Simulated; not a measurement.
System: the neutral francium atom, configuration [Rn] 7s1 (high spin). It sits in a hard spherical wall of radius 3 bohr. Theory: scalar-relativistic Kohn-Sham, LDA (Slater exchange, Perdew-Wang correlation), spin-polarised, spherical densities, finite nucleus (computed with the in-house radial solver).

```
Z 87
configuration [Rn] 7s1 6d0 7p0
relativity scalar-relativistic
functional lda,pw
spin polarised
nucleus finite rms 5.6951 fm
wall 3 bohr
c 137.035999084
```

Wanted: the radial spin density.

The curve integrates to 1 unpaired electron, held by 7s (+1). Its largest value, 0.952 electrons/bohr, lies near r = 2.3 bohr. Regions of the opposite sign are negligible.

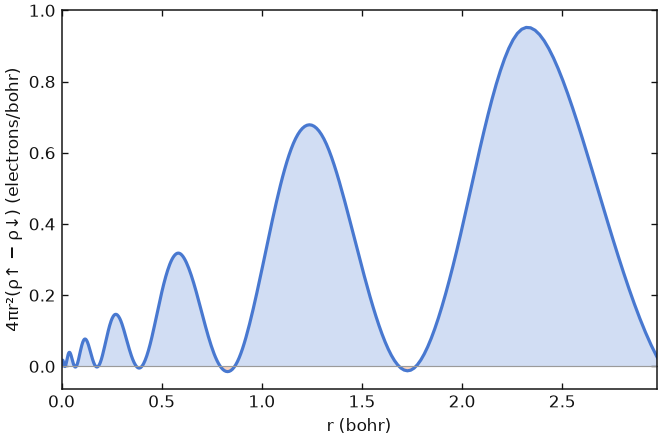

Timing: the run behind this needed 0.3 s of wall time on one thread (processor not recorded).
